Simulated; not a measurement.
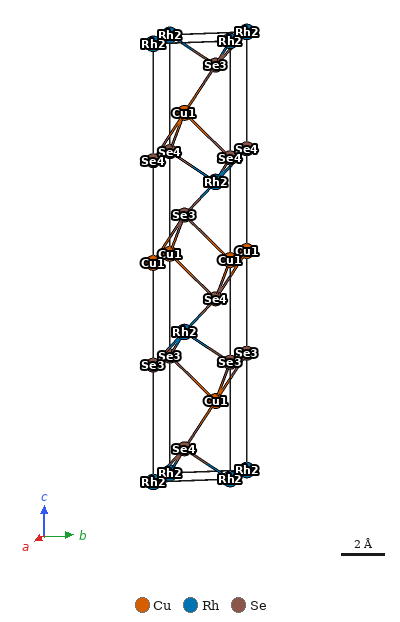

The structure (ball-and-stick view of the cell 3 times as large as that of the calculation, set on its symmetry axes, seen slightly off an axis; atoms are numbered from 1 in the order of the input). An atom can appear more than once, as a periodic image. Near neighbours in the periodic cell (some may lie outside the picture): Cu has 6 Se at 3.02 Å; Rh has 6 Se at 2.59 Å; Se has 3 Cu at 3.02 Å and 3 Rh at 2.59 Å.

# Single-point calculation, with input and output: CuRhSe₂ (part 1 of 2)

The run: single-point calculation of CuRhSe₂ (R-3m, 4 atoms in the cell). Method and program: DFT PBE+U, scalar-relativistic, plane waves, PAW, Ueff = 5 eV on Rh atom 2 d, spin-polarised.

The structure was built on a prototype by a generator; it need not be a known phase. It belongs to a series of runs on one base structure; here: natural orbitals of the symmetric run, filled by rank. Figures and captions count atoms from 1; the log counts them from 0 in places.

### What the program printed
```
basis.fft_grid_basis auto: the FFT boxes are laid along the combinations [[1, -1, 0], [0, 1, 0], [0, -1, 1]] of the cell's own vectors, 3.800, 7.239 and 3.800 Å long. The dense box has 27×50×27 points. Along the cell's own vectors, as sized, it would have 50×50×50, 3.43 times as many. Of the 12 symmetry operations that the crystal satisfies within crystal.symmetry.tolerance (time reversal apart; of a slab, those that keep its plane) the dense box along the cell's own vectors carries 12, and the one as laid loses 8 of those. basis.fft_grid_basis: typed keeps the cell's own vectors: state it where this run's energies or levels are differenced outside the engine with another run's, or held beside a run that keeps those vectors. Those combinations have planes normal to reciprocal vector 3, as the cell's own vectors have. Each planar average written beside output.write_density, output.write_potential has a row for each plane of the box: 27. The volumetric files lie along those combinations, not along the cell's own vectors: a cube or XSF file states them, and fields.json those of NumPy files.
Cu: projections on atomic orbitals take those of the free atom [Ne] 3s2 3p6 3d10 4s1, of charge +0.00 (hamiltonian.pseudopotentials.projection_atoms); the dataset's partial waves leave at most 2.0e-6 of an orbital's norm unspanned inside its sphere
Rh: projections on atomic orbitals take those of the free atom [Ar 3d10] 4s2 4p6 4d8 5s1, of charge +0.00 (hamiltonian.pseudopotentials.projection_atoms); the dataset's partial waves leave at most 8.9e-6 of an orbital's norm unspanned inside its sphere
Se: projections on atomic orbitals take those of the free atom [Ar] 3d10 4s2 4p4, of charge +0.00 (hamiltonian.pseudopotentials.projection_atoms); the dataset's partial waves leave at most 2.3e-6 of an orbital's norm unspanned inside its sphere
Engine: dft, aarch64-unknown-linux-gnu
Pseudopotentials: kind: paw
Pseudopotential: Cu, paw, valence charge 19, recommended cutoff 420 eV (normal), Cu.paw
Pseudopotential: Rh, paw, valence charge 17, recommended cutoff 420 eV (normal), Rh.paw
Pseudopotential: Se, paw, valence charge 16, recommended cutoff 420 eV (normal), Se.paw
Functional definition: PBE
  parameter kappa = 0.804
  parameter beta = 0.06672455060314922
  exchange = pbe_x(kappa = kappa, mu = beta*pi^2/3)
  correlation = pbe_c(beta = beta)
Crystal: 4 atoms, lattice volume = 86.275 Å³
Basis set: ecut = 420 eV, 1685 PW (Γ), FFT grids on a1−a2, a2, −a2+a3, exchange–correlation on 54×100×54 points (8 copies of the dense FFT grid, shifted against one another)
Bands: 44, of which v1, the nominal top of the filled ones, is band 34 counted from 1 (33 counted from 0)
Symmetry: 12 space group operations
Space group: R-3m (ITA 166), of the structure as read, at distance tolerance 4.4e-5 Å
Magnetic group: BNS 166.97 (UNI 1327), of the structure as read, at distance tolerance 4.4e-5 Å
k-points: 32 of 216
Non-local potential: Cu, projectors of the file, l = 0: 3, l = 1: 2, l = 2: 3, l = 3: 1
Non-local potential: Rh, projectors of the file, l = 0: 3, l = 1: 2, l = 2: 2, l = 3: 1
Non-local potential: Se, projectors of the file, l = 0: 2, l = 1: 2, l = 2: 3, l = 3: 1
PAW form: soft (Blöchl's): semilocal exchange-correlation on the pseudo side does not see the compensation charge
PAW one-centre angular grid: Cu, 590 points (default); XC on 64 Gauss nodes
PAW one-centre angular grid: Rh, 590 points (default); XC on 64 Gauss nodes
PAW one-centre angular grid: Se, 590 points (default); XC on 64 Gauss nodes
Initial density: superposition of atomic densities (chi_scale 0.1, normalization cell, long waves kept (reshape's long-wave potential 0.27 eV rms))
Starting moments: Σ|m| = 4 μB on 1 of 4 sites
Initial wavefunctions: pseudopotential atomic-orbital guess
Functional: x = pbe(κ = 0.804, μ = 0.2195149727645171), c = pbe(β = 0.06672455060314922)
SCF iter   1: F=—  HF=-23963.682338 eV  |F-HF|=—  |Δ(HF+E_count)|=         —  Δρ=8.81e-2 (↑8.81e-2 ↓6.11e-2)  dr2=3.05e1  dr2_m=1.49e0  M=3.403 μB ∫|m|=3.566 μB  β_m=0.30  ethr=3.10e-3  ⟨swp⟩=6.1  Hψ=10053  notcnv=0  defer=6
preconditioner: auto → Kerker (q_TF=auto, 2.622 Å⁻¹)  [metal: Δε(μ)=0.015 eV  Ē_g=10.345 eV  σ=0.050 eV  W_gap=0.17  n_scr=28 (ndim 8)  ℏωp=22.6 eV  f_vac=0.038  D(μ)=3.43/eV (n_scr^D=28)]
spin=Collinear: Kerker preconditioning applied to the charge; magnetization (m = ρ↑ − ρ↓) channel mixes plain (no charge-response kernel on spin).
SCF iter   2: F=—  HF=-23960.424036 eV  |F-HF|=—  |Δ(HF+E_count)|=    3.26e0  Δρ=5.06e-2 (↑5.06e-2 ↓4.25e-2)  dr2=1.22e1  dr2_m=7.11e-1  M=3.549 μB ∫|m|=3.577 μB  β_m=0.30  ethr=3.10e-3  ⟨swp⟩=2.8  Hψ=5464  notcnv=0  defer=267
SCF iter   3: F=—  HF=-23959.304878 eV  |F-HF|=—  |Δ(HF+E_count)|=    1.12e0  Δρ=7.83e-2 (↑2.92e-2 ↓7.83e-2)  dr2=4.53e0  dr2_m=1.83e0  M=1.915 μB ∫|m|=2.136 μB  β_m=0.30  ethr=3.10e-3  ⟨swp⟩=3.0  Hψ=5813  notcnv=0  defer=274
SCF iter   4: F=—  HF=-23959.701553 eV  |F-HF|=—  |Δ(HF+E_count)|=   3.97e-1  Δρ=3.15e-2 (↑2.89e-2 ↓3.15e-2)  dr2=6.38e0  dr2_m=1.68e-1  M=3.356 μB ∫|m|=3.391 μB  β_m=1.00  ethr=3.10e-3  ⟨swp⟩=2.6  Hψ=5307  notcnv=0  defer=282
SCF iter   5: F=—  HF=-23959.388511 eV  |F-HF|=—  |Δ(HF+E_count)|=   3.13e-1  Δρ=6.09e-2 (↑3.08e-2 ↓6.09e-2)  dr2=5.43e0  dr2_m=9.75e-1  M=1.779 μB ∫|m|=2.158 μB  β_m=0.30  ethr=3.10e-3  ⟨swp⟩=2.6  Hψ=4652  notcnv=0  defer=275
SCF iter   6: F=—  HF=-23959.192411 eV  |F-HF|=—  |Δ(HF+E_count)|=   1.96e-1  Δρ=1.23e-2 (↑1.23e-2 ↓6.85e-3)  dr2=4.96e-1  dr2_m=1.68e-2  M=2.615 μB ∫|m|=2.776 μB  β_m=0.30  ethr=3.10e-3  ⟨swp⟩=2.1  Hψ=4190  notcnv=0  defer=267
SCF iter   7: F=—  HF=-23959.153582 eV  |F-HF|=—  |Δ(HF+E_count)|=   3.88e-2  Δρ=8.53e-3 (↑8.53e-3 ↓4.98e-3)  dr2=5.45e-2  dr2_m=3.20e-2  M=2.481 μB ∫|m|=2.680 μB  β_m=0.30  ethr=7.30e-4  ⟨swp⟩=2.0  Hψ=3643  notcnv=0  defer=261
SCF iter   8: F=—  HF=-23959.168590 eV  |F-HF|=—  |Δ(HF+E_count)|=   1.50e-2  Δρ=9.05e-3 (↑7.15e-3 ↓9.05e-3)  dr2=5.35e-2  dr2_m=4.42e-2  M=2.356 μB ∫|m|=2.593 μB  β_m=0.30  ethr=8.02e-5  ⟨swp⟩=2.2  Hψ=4976  notcnv=0  defer=262
SCF iter   9: F=—  HF=-23959.169488 eV  |F-HF|=—  |Δ(HF+E_count)|=   8.98e-4  Δρ=4.52e-3 (↑4.52e-3 ↓4.21e-3)  dr2=7.75e-3  dr2_m=1.26e-2  M=2.403 μB ∫|m|=2.622 μB  β_m=1.00  ethr=7.87e-5  ⟨swp⟩=2.0  Hψ=3443  notcnv=0  defer=262
SCF iter  10: F=—  HF=-23959.175736 eV  |F-HF|=—  |Δ(HF+E_count)|=   6.25e-3  Δρ=1.67e-3 (↑1.67e-3 ↓1.65e-3)  dr2=7.59e-3  dr2_m=3.13e-4  M=2.378 μB ∫|m|=2.609 μB  β_m=0.30  ethr=1.14e-5  ⟨swp⟩=2.5  Hψ=4774  notcnv=0  defer=255
SCF iter  11: F=—  HF=-23959.177814 eV  |F-HF|=—  |Δ(HF+E_count)|=   2.08e-3  Δρ=2.18e-3 (↑1.57e-3 ↓2.18e-3)  dr2=2.48e-2  dr2_m=1.29e-4  M=2.408 μB ∫|m|=2.635 μB  β_m=1.00  ethr=1.12e-5  ⟨swp⟩=2.2  Hψ=4016  notcnv=0  defer=255
Mixer restart at iter 11: flushing history
SCF iter  12: F=—  HF=-23960.220546 eV  |F-HF|=—  |Δ(HF+E_count)|=         —  Δρ=3.40e-2 (↑1.35e-2 ↓3.40e-2)  dr2=1.99e0  dr2_m=2.85e-1  M=1.527 μB ∫|m|=2.015 μB  β_m=0.30  ethr=1.12e-5  ⟨swp⟩=2.1  Hψ=3525  notcnv=0  defer=255
SCF iter  13: F=—  HF=-23961.218875 eV  |F-HF|=—  |Δ(HF+E_count)|=   9.98e-1  Δρ=4.40e-2 (↑1.44e-2 ↓4.40e-2)  dr2=2.68e0  dr2_m=5.27e-1  M=0.793 μB ∫|m|=1.709 μB  β_m=0.30  ethr=1.12e-5  ⟨swp⟩=2.6  Hψ=6002  notcnv=0  defer=259
SCF iter  14: F=—  HF=-23962.191687 eV  |F-HF|=—  |Δ(HF+E_count)|=   9.73e-1  Δρ=4.53e-2 (↑1.44e-2 ↓4.53e-2)  dr2=3.45e0  dr2_m=4.90e-1  M=0.472 μB ∫|m|=1.512 μB  β_m=0.30  ethr=1.12e-5  ⟨swp⟩=2.1  Hψ=5344  notcnv=0  defer=275
SCF iter  15: F=—  HF=-23965.735125 eV  |F-HF|=—  |Δ(HF+E_count)|=    3.54e0  Δρ=8.33e-2 (↑4.84e-2 ↓8.33e-2)  dr2=2.50e1  dr2_m=5.82e-1  M=0.262 μB ∫|m|=1.014 μB  β_m=0.30  ethr=1.12e-5  ⟨swp⟩=4.0  Hψ=8294  notcnv=0  defer=260
SCF iter  16: F=—  HF=-23964.241525 eV  |F-HF|=—  |Δ(HF+E_count)|=    1.49e0  Δρ=5.46e-2 (↑3.21e-2 ↓5.46e-2)  dr2=1.19e1  dr2_m=2.31e-1  M=0.237 μB ∫|m|=1.084 μB  β_m=0.30  ethr=1.12e-5  ⟨swp⟩=3.1  Hψ=7092  notcnv=0  defer=261
Mixer restart at iter 16: flushing history
spin-set hold released at iteration 16 (site moments' squared step at or under half its running peak, from the soft ceiling on): the magnetisation degrees of freedom join the quasi-Newton model from the next iteration; the mixer history was flushed
SCF iter  17: F=—  HF=-23963.346193 eV  |F-HF|=—  |Δ(HF+E_count)|=   8.95e-1  Δρ=2.89e-2 (↑2.32e-2 ↓2.89e-2)  dr2=2.50e0  dr2_m=1.43e-1  M=0.162 μB ∫|m|=1.095 μB  β_m=0.36  ethr=1.12e-5  ⟨swp⟩=3.9  Hψ=7284  notcnv=0  defer=269
SCF iter  18: F=—  HF=-23963.225020 eV  |F-HF|=—  |Δ(HF+E_count)|=   1.21e-1  Δρ=2.30e-2 (↑2.30e-2 ↓1.88e-2)  dr2=1.61e0  dr2_m=6.10e-2  M=0.050 μB ∫|m|=1.174 μB  β_m=0.33  ethr=1.12e-5  ⟨swp⟩=4.0  Hψ=7183  notcnv=0  defer=279
SCF iter  19: F=—  HF=-23963.177506 eV  |F-HF|=—  |Δ(HF+E_count)|=   4.75e-2  Δρ=1.58e-2 (↑1.58e-2 ↓9.36e-3)  dr2=2.53e-1  dr2_m=3.71e-2  M=0.028 μB ∫|m|=1.052 μB  β_m=0.57  ethr=1.12e-5  ⟨swp⟩=3.0  Hψ=5833  notcnv=0  defer=279
SCF iter  20: F=—  HF=-23963.251830 eV  |F-HF|=—  |Δ(HF+E_count)|=   7.43e-2  Δρ=5.45e-3 (↑5.45e-3 ↓3.37e-3)  dr2=5.07e-2  dr2_m=4.80e-3  M=0.016 μB ∫|m|=0.839 μB  β_m=0.68  ethr=1.12e-5  ⟨swp⟩=2.6  Hψ=5931  notcnv=0  defer=274
SCF iter  21: F=—  HF=-23963.250387 eV  |F-HF|=—  |Δ(HF+E_count)|=   1.44e-3  Δρ=1.66e-3 (↑1.57e-3 ↓1.66e-3)  dr2=7.16e-3  dr2_m=1.56e-3  M=0.014 μB ∫|m|=0.742 μB  β_m=0.84  ethr=1.12e-5  ⟨swp⟩=2.0  Hψ=5420  notcnv=0  defer=274
SCF iter  22: F=—  HF=-23963.254241 eV  |F-HF|=—  |Δ(HF+E_count)|=   3.85e-3  Δρ=1.25e-3 (↑1.02e-3 ↓1.25e-3)  dr2=2.40e-3  dr2_m=6.81e-4  M=0.016 μB ∫|m|=0.631 μB  β_m=0.92  ethr=1.05e-5  ⟨swp⟩=2.5  Hψ=3936  notcnv=0  defer=274
SCF iter  23: F=—  HF=-23963.257149 eV  |F-HF|=—  |Δ(HF+E_count)|=   2.91e-3  Δρ=1.32e-3 (↑1.09e-3 ↓1.32e-3)  dr2=2.52e-3  dr2_m=3.88e-4  M=0.019 μB ∫|m|=0.540 μB  β_m=0.96  ethr=3.53e-6  ⟨swp⟩=2.0  Hψ=4410  notcnv=0  defer=274
SCF iter  24: F=—  HF=-23963.258674 eV  |F-HF|=—  |Δ(HF+E_count)|=   1.53e-3  Δρ=8.17e-4 (↑8.17e-4 ↓4.61e-4)  dr2=2.78e-4  dr2_m=2.98e-4  M=0.017 μB ∫|m|=0.447 μB  β_m=0.98  ethr=3.53e-6  ⟨swp⟩=2.4  Hψ=4590  notcnv=0  defer=274
SCF iter  25: F=—  HF=-23963.260274 eV  |F-HF|=—  |Δ(HF+E_count)|=   1.60e-3  Δρ=1.11e-3 (↑1.11e-3 ↓5.13e-4)  dr2=1.28e-3  dr2_m=2.58e-4  M=0.017 μB ∫|m|=0.366 μB  β_m=0.17  ethr=4.09e-7  ⟨swp⟩=2.0  Hψ=4864  notcnv=0  defer=273
SCF iter  26: F=—  HF=-23963.260814 eV  |F-HF|=—  |Δ(HF+E_count)|=   5.40e-4  Δρ=5.45e-4 (↑5.45e-4 ↓5.08e-4)  dr2=2.01e-4  dr2_m=1.91e-4  M=0.017 μB ∫|m|=0.322 μB  β_m=0.64  ethr=4.09e-7  ⟨swp⟩=2.0  Hψ=4952  notcnv=0  defer=269
SCF iter  27: F=—  HF=-23963.262031 eV  |F-HF|=—  |Δ(HF+E_count)|=   1.22e-3  Δρ=3.65e-4 (↑3.65e-4 ↓3.15e-4)  dr2=1.35e-4  dr2_m=8.45e-5  M=0.015 μB ∫|m|=0.215 μB  β_m=0.58  ethr=2.96e-7  ⟨swp⟩=2.2  Hψ=4693  notcnv=0  defer=269
SCF iter  28: F=—  HF=-23963.262764 eV  |F-HF|=—  |Δ(HF+E_count)|=   7.33e-4  Δρ=1.57e-4 (↑1.57e-4 ↓1.14e-4)  dr2=6.75e-5  dr2_m=6.49e-6  M=0.010 μB ∫|m|=0.083 μB  β_m=0.84  ethr=1.99e-7  ⟨swp⟩=2.5  Hψ=4945  notcnv=0  defer=268
SCF iter  29: F=—  HF=-23963.262813 eV  |F-HF|=—  |Δ(HF+E_count)|=   4.88e-5  Δρ=1.06e-4 (↑1.06e-4 ↓5.04e-5)  dr2=2.03e-5  dr2_m=1.45e-6  M=0.009 μB ∫|m|=0.069 μB  β_m=0.89  ethr=9.93e-8  ⟨swp⟩=2.0  Hψ=3647  notcnv=0  defer=269
SCF iter  30: F=—  HF=-23963.262844 eV  |F-HF|=—  |Δ(HF+E_count)|=   3.07e-5  Δρ=6.12e-5 (↑3.83e-5 ↓6.12e-5)  dr2=1.00e-5  dr2_m=4.29e-7  M=0.006 μB ∫|m|=0.039 μB  β_m=0.91  ethr=2.99e-8  ⟨swp⟩=2.1  Hψ=4670  notcnv=0  defer=269
SCF iter  31: F=—  HF=-23963.262848 eV  |F-HF|=—  |Δ(HF+E_count)|=   4.32e-6  Δρ=3.39e-5 (↑2.47e-5 ↓3.39e-5)  dr2=3.22e-6  dr2_m=1.35e-7  M=0.005 μB ∫|m|=0.031 μB  β_m=0.96  ethr=1.48e-8  ⟨swp⟩=2.0  Hψ=3755  notcnv=0  defer=269
SCF iter  32: F=—  HF=-23963.262851 eV  |F-HF|=—  |Δ(HF+E_count)|=   2.89e-6  Δρ=9.87e-6 (↑9.87e-6 ↓8.04e-6)  dr2=1.39e-7  dr2_m=4.01e-8  M=0.003 μB ∫|m|=0.021 μB  β_m=0.84  ethr=4.74e-9  ⟨swp⟩=2.0  Hψ=4674  notcnv=0  defer=269
iter 33 did not close the SCF: its close was put off for a magnetic moment that had not settled (scf_convergence_deferred on its scf_iter line)
SCF iter  33: F=-23963.262852 eV  HF=-23963.262852 eV  |F-HF|=1.24e-8  |Δ(HF+E_count)|=   7.90e-7  Δρ=6.31e-6 (↑6.31e-6 ↓5.53e-6)  dr2=4.33e-8  dr2_m=2.03e-8  M=0.002 μB ∫|m|=0.016 μB  β_m=0.92  ethr=1.47e-10  ⟨swp⟩=13.8  Hψ=22121  notcnv=0
iter 34 did not close the SCF: its close was put off for a magnetic moment that had not settled (scf_convergence_deferred on its scf_iter line)
SCF iter  34: F=-23963.262852 eV  HF=-23963.262852 eV  |F-HF|=5.64e-9  |Δ(HF+E_count)|=   3.96e-7  Δρ=5.81e-6 (↑4.76e-6 ↓5.81e-6)  dr2=3.66e-8  dr2_m=1.22e-8  M=0.002 μB ∫|m|=0.013 μB  β_m=0.96  ethr=6.36e-11  ⟨swp⟩=5.3  Hψ=16677  notcnv=0
iter 35 did not close the SCF: its close was put off for a magnetic moment that had not settled (scf_convergence_deferred on its scf_iter line)
SCF iter  35: F=-23963.262853 eV  HF=-23963.262853 eV  |F-HF|=2.36e-9  |Δ(HF+E_count)|=   5.59e-7  Δρ=3.15e-6 (↑1.78e-6 ↓3.15e-6)  dr2=1.35e-8  dr2_m=2.47e-9  M=0.001 μB ∫|m|=0.006 μB  β_m=0.98  ethr=5.39e-11  ⟨swp⟩=6.1  Hψ=18353  notcnv=0
iter 36 did not close the SCF: its close was put off for a magnetic moment that had not settled (scf_convergence_deferred on its scf_iter line)
SCF iter  36: F=-23963.262853 eV  HF=-23963.262853 eV  |F-HF|=6.04e-10  |Δ(HF+E_count)|=   1.37e-7  Δρ=1.13e-6 (↑1.13e-6 ↓8.67e-7)  dr2=2.31e-9  dr2_m=2.85e-10  M=0.000 μB ∫|m|=0.002 μB  β_m=0.99  ethr=1.99e-11  ⟨swp⟩=5.9  Hψ=18234  notcnv=0
SCF iter  37: F=-23963.262853 eV  HF=-23963.262853 eV  |F-HF|=1.46e-11  |Δ(HF+E_count)|=   1.08e-8  Δρ=4.39e-7 (↑4.39e-7 ↓4.34e-7)  dr2=3.52e-10  dr2_m=4.32e-11  M=0.000 μB ∫|m|=0.000 μB  ethr=3.40e-12  ⟨swp⟩=4.5  Hψ=15654  notcnv=0
WARN: the starting moments were not kept: the SCF closed with an absolute magnetisation of 3.5e-4 μB, where they sum to 4 μB in size (1 site). That is at most 0.1 of that sum. Measured as dr2_m measures the in/out step, that magnetisation stands 3.2e-8 eV from none, at or under the dr2_threshold of 1.0e-7 eV: it is no larger than a step whose dr2_m would equal this threshold. The system may hold no moment; this SCF shows only that its start led to no more than that. To try another start: raise the starting moments (crystal.atoms[].spin, magnetization.per_species, magnetization.initial_magnetization, or on a non-collinear deck that types none of these the spinor_matrix: blocks that start its atoms; where the total moment is fixed, keep their sum and leave initial_magnetization as it is; typed ones take the place of any that the run laid by itself, positive ones on a crystal's lanthanoids without a Hubbard term where scf.initial_density.shell_occupations: [] is typed) or, if the notice of its spin-set hold's release reads "site moments contracting" or "site moments show no strong build", lengthen the hold (scf.mixing.spin_hold: { on: { confirm: 4 } }). Each may lead to a state that holds a moment. A second SCF, from the converged charge density, with the starting moments and any scf.initial_density.shell_occupations laid on it anew, would have followed, and was not run: the deck does not ask for one (magnetization.retry_lost_moments is false, the default). To let it run, set magnetization.retry_lost_moments: true and run the deck again, where that key's refused combinations let it; where memory then withholds it, that run's warning says so.
SCF 1 converged in 37 iterations: F = -23963.262853 eV  dr2 = 3.52e-10
  greatest PAW one-centre occupation: 1.000 electrons in one spin orbital (limit 2), on the Cu atom at site 0 (counted from 0), in its partial waves of l = 0
```

Cost: the run behind this (4 atoms in its input) took 57 s of wall time on 2 threads of Arm Neoverse N1, with a peak memory of 0.58 GiB. The command was `dft run input.yaml --threads 2 --pin off --max-ram 3072MiB --backend cpu --events-out ev --progress --plain --runs-dir out`. The host was shared, and the program was a development build.
